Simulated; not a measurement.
# C$_{5}$H$_{16}$N$_{2}$Si: what the fields show

```yaml
atoms:
  - { symbol: Si, position_ang: [-0.0929, -0.0213, 0.0544] }
  - { symbol: H, position_ang: [-0.3734, -0.1627, 1.5509] }
  - { symbol: C, position_ang: [1.8041, 0.0118, -0.2104] }
  - { symbol: H, position_ang: [2.2338, -0.9195, 0.1958] }
  - { symbol: H, position_ang: [2.0605, 0.0707, -1.2816] }
  - { symbol: H, position_ang: [2.2731, 0.8617, 0.3142] }
  - { symbol: N, position_ang: [-0.7730, 1.4197, -0.7522] }
  - { symbol: C, position_ang: [-2.2232, 1.6148, -0.8157] }
  - { symbol: H, position_ang: [-2.7360, 0.6734, -0.5585] }
  - { symbol: H, position_ang: [-2.5734, 2.4109, -0.1224] }
  - { symbol: H, position_ang: [-2.5346, 1.9035, -1.8413] }
  - { symbol: C, position_ang: [0.0060, 2.5842, -1.1674] }
  - { symbol: H, position_ang: [-0.2595, 2.8848, -2.2028] }
  - { symbol: H, position_ang: [-0.1711, 3.4663, -0.5127] }
  - { symbol: H, position_ang: [1.0835, 2.3590, -1.1491] }
  - { symbol: N, position_ang: [-0.9648, -1.4297, -0.6098] }
  - { symbol: C, position_ang: [-1.4157, -2.5515, 0.2102] }
  - { symbol: H, position_ang: [-1.3366, -2.2935, 1.2796] }
  - { symbol: H, position_ang: [-2.4766, -2.7988, -0.0063] }
  - { symbol: H, position_ang: [-0.8190, -3.4737, 0.0349] }
  - { symbol: C, position_ang: [-1.1200, -1.6187, -2.0520] }
  - { symbol: H, position_ang: [-2.1748, -1.8532, -2.3067] }
  - { symbol: H, position_ang: [-0.8447, -0.6900, -2.5792] }
  - { symbol: H, position_ang: [-0.4905, -2.4484, -2.4416] }
```

Computed with an electronic-structure code, RKS PBE-D4/6-31G.

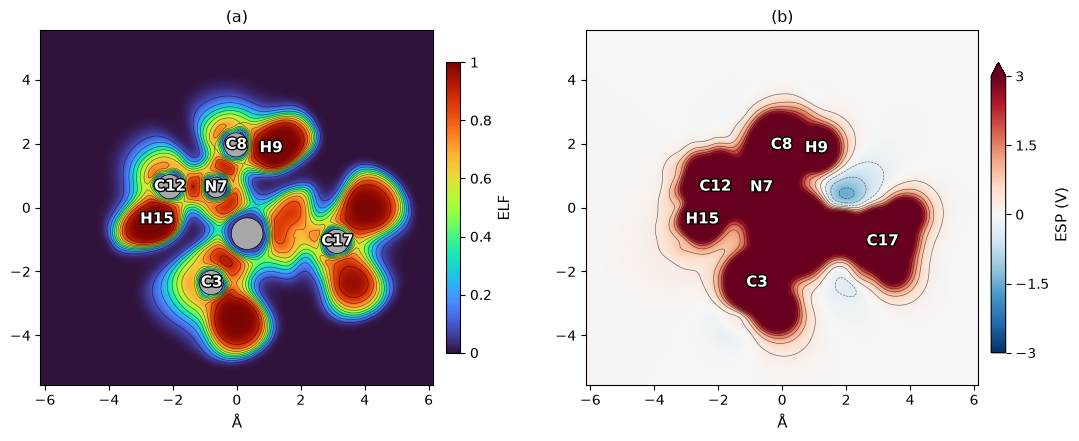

Figure 1. (a) electron localisation function; (b) molecular electrostatic potential on the plane of atoms N7, C8 and H9. Grey discs cover the atomic cores in the ELF map.

Describe what can be read from this map.

The plane passes through C, N and H nuclei.
C–N (1.46 Å): the ELF peaks at about 0.90 between the atoms; a shared electron pair.
C–H (1.10 Å): the ELF climbs to about 1 towards the hydrogen, as it does in any bond to H (an ordinary covalent bond to hydrogen).
In this plane, outside the dense part of the molecule, the potential is most negative (−1.5 V) near N16, which lies off the plane.

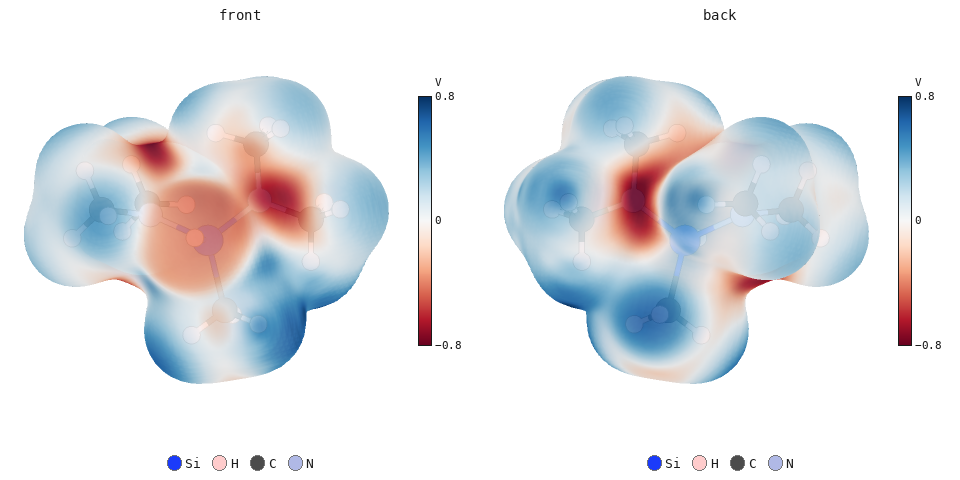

Figure 2. The electrostatic potential painted on the density surface at 0.002 e/bohr³, seen from the front and from behind; the colour scale runs from red (negative) to blue (positive).

Describe the electrostatic potential map.

The most negative region (about −0.8 V, or −18 kcal/mol for a unit charge) lies over N7, C12, N16 and C17, the most positive (about +0.7 V, or +16 kcal/mol for a unit charge) over H5, H6 and H15.

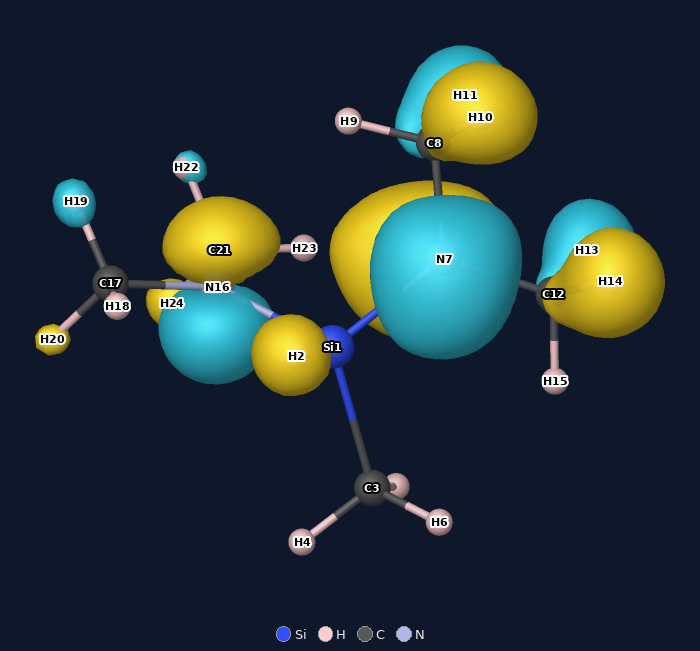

Figure 3. The HOMO−1 at ±0.1 Å⁻³ᐟ² (yellow and cyan are the two phases), seen at a tilt.

Where does this orbital lie, and at what energy?

By Hirshfeld shares it lies mainly on N7 (about 50 %), N16 (about 10 %), C8 (about 5 %) and C12 (about 5 %). Its energy is −4.36 eV.

Run time: the PBE-D4/6-31G relaxation behind this (24 atoms in its input) took 1.8 min of wall time on 2 threads of Arm Neoverse V2, with a peak memory of 0.25 GiB. Command: `dft run input.yaml --threads 2 --pin off --max-ram 3072MiB --backend cpu --events-out ev --progress --plain --runs-dir out`. The host was shared, and the program was a development build.
